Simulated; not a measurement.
# Calculations on BNH$_{2}$

### Relaxation

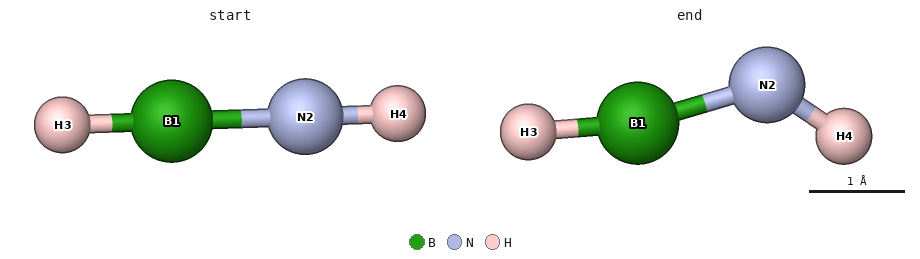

The structure of BNH2 before (left) and after (right) a constrained relaxation, at one scale.

The picture is a ball-and-stick view, seen at a tilt.

The calculation used RKS PBE0-D4/def2-TZVP. Settings: held fixed: the distance between atoms 1 (B) and 2 (N), counting from 1; force threshold 0.005 eV/Å; at most 200 steps.

What changed between the two?

The energy falls by 2.54 kcal/mol in 9 accepted moves (10 points after the start). Largest force component: 0.13 eV/Å at the start, 0.005 eV/Å at the end. 1 step only repeated the SCF at the same geometry. The forces were under the threshold at step 2 (counted from 0), but the run went on from there. The largest move after the best rigid fit is that of N2, 0.34 Å. Largest moves by element: N 0.34 Å, H 0.28 Å, B 0.07 Å. Some distances before and after: N2–H4 0.991 → 1.007 Å. Among the angles between lasting bonds that change: B1–N2–H4 180.0° → 130.4°, N2–B1–H3 180.0° → 168.0°. The run took about 6 core-seconds on a shared host.

### Relaxation

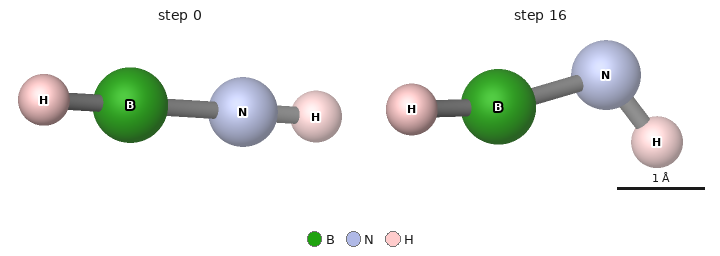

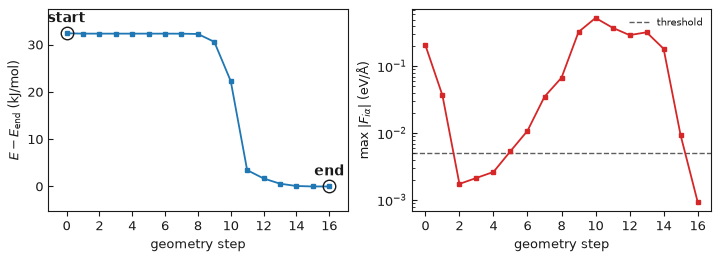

First and last geometry of a constrained relaxation of BNH2, with the history of the run. Style: ball-and-stick. Shown at a tilt.

Level of theory: RKS PBE0-D4/def2-TZVP. Set-up: held fixed: the distance between atoms 1 (B) and 2 (N), counting from 1; force threshold 0.005 eV/Å; at most 200 steps.

> What do the curves and the structures tell?

It converged. After 16 geometry steps the energy has fallen by 32.4 kJ/mol. The largest force component goes from 0.21 to 0.00095 eV/Å. The forces were under the threshold at step 2 (counted from 0), but the run went on from there. The largest move after the best rigid fit is that of the N atom, 0.43 Å. By element the largest moves are N 0.43 Å, H 0.40 Å, B 0.11 Å. Near-neighbour distances that change, for instance: H–N 0.991 → 1.017 Å, B–H 1.172 → 1.177 Å. Among the angles between lasting bonds that change: B–N–H 180.0° → 115.8°, N–B–H 180.0° → 167.5°.

```json
{"step": "0", "E − E(0), kJ/mol": "0.00", "largest force component, eV/Å": "0.2066"}
{"step": "1", "E − E(0), kJ/mol": "-0.08", "largest force component, eV/Å": "0.0369"}
{"step": "2", "E − E(0), kJ/mol": "-0.08", "largest force component, eV/Å": "0.0018"}
{"step": "3", "E − E(0), kJ/mol": "-0.08", "largest force component, eV/Å": "0.0022"}
{"step": "4", "E − E(0), kJ/mol": "-0.08", "largest force component, eV/Å": "0.0026"}
{"step": "5", "E − E(0), kJ/mol": "-0.08", "largest force component, eV/Å": "0.0054"}
{"step": "6", "E − E(0), kJ/mol": "-0.08", "largest force component, eV/Å": "0.0109"}
{"step": "7", "E − E(0), kJ/mol": "-0.09", "largest force component, eV/Å": "0.0352"}
{"step": "8", "E − E(0), kJ/mol": "-0.15", "largest force component, eV/Å": "0.0676"}
{"step": "9", "E − E(0), kJ/mol": "-1.82", "largest force component, eV/Å": "0.3264"}
{"step": "10", "E − E(0), kJ/mol": "-10.12", "largest force component, eV/Å": "0.5288"}
{"step": "11", "E − E(0), kJ/mol": "-28.96", "largest force component, eV/Å": "0.3778"}
{"step": "12", "E − E(0), kJ/mol": "-30.72", "largest force component, eV/Å": "0.2928"}
{"step": "13", "E − E(0), kJ/mol": "-31.83", "largest force component, eV/Å": "0.3228"}
{"step": "14", "E − E(0), kJ/mol": "-32.32", "largest force component, eV/Å": "0.1831"}
{"step": "15", "E − E(0), kJ/mol": "-32.42", "largest force component, eV/Å": "0.0093"}
{"step": "16", "E − E(0), kJ/mol": "-32.42", "largest force component, eV/Å": "0.0009"}
```

### Scan

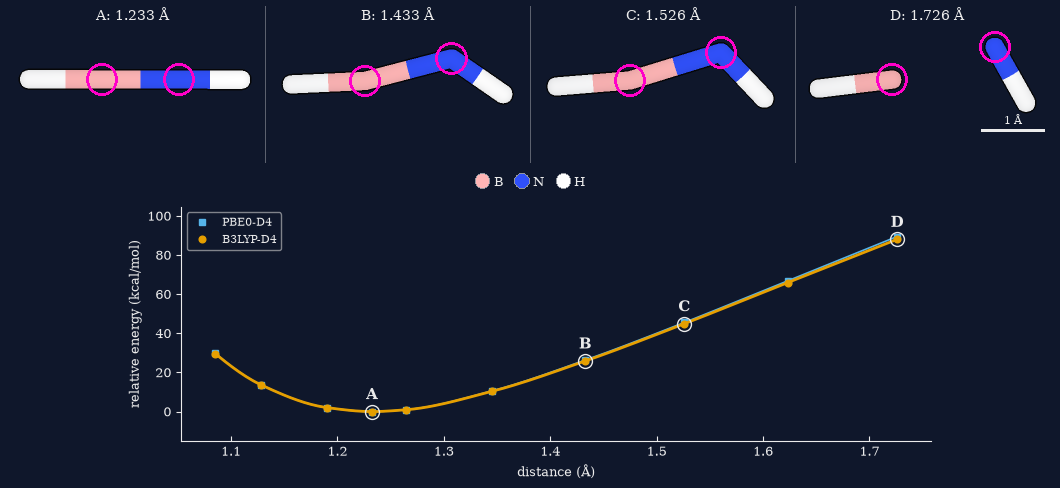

A scan of BNH2: the B–N bond length is varied, with all other coordinates relaxed. The lettered frames are marked on the plot, at the values of B3LYP-D4. The picture is a stick view, seen face on. The ringed atoms are those of the scanned coordinate.

Levels of theory: B3LYP-D4, PBE0-D4 (def2-TZVPP), on geometries relaxed under the constraint at PBE0-D4/def2-TZVP. Energies are counted from the PBE0-D4/def2-TZVP minimum geometry at the same level.

Describe the profile.

With B3LYP-D4: of the computed points the lowest is at the distance 1.233 Å, 0.0 kcal/mol. At the ends of the scan the energy is 29.6 kcal/mol (1.085 Å) and 88.0 kcal/mol (1.726 Å). The curvature at the lowest point is about 90 eV/Å² (14 mdyn/Å). The well is steeper on the short side, as for any bond. At 1.726 Å the levels give B3LYP-D4 88.0 kcal/mol, PBE0-D4 89.5 kcal/mol.

The computed points:

Energies in kcal/mol.

```
distance (Å)  B3LYP-D4  PBE0-D4
       1.085      29.6     29.8
       1.128      13.7     13.7
       1.190       2.0      2.0
       1.233       0.0      0.0
       1.264       0.9      0.9
       1.345      10.3     10.5
       1.433      25.9     26.3
       1.526      44.9     45.5
       1.623      65.9     66.8
       1.726      88.0     89.5
```
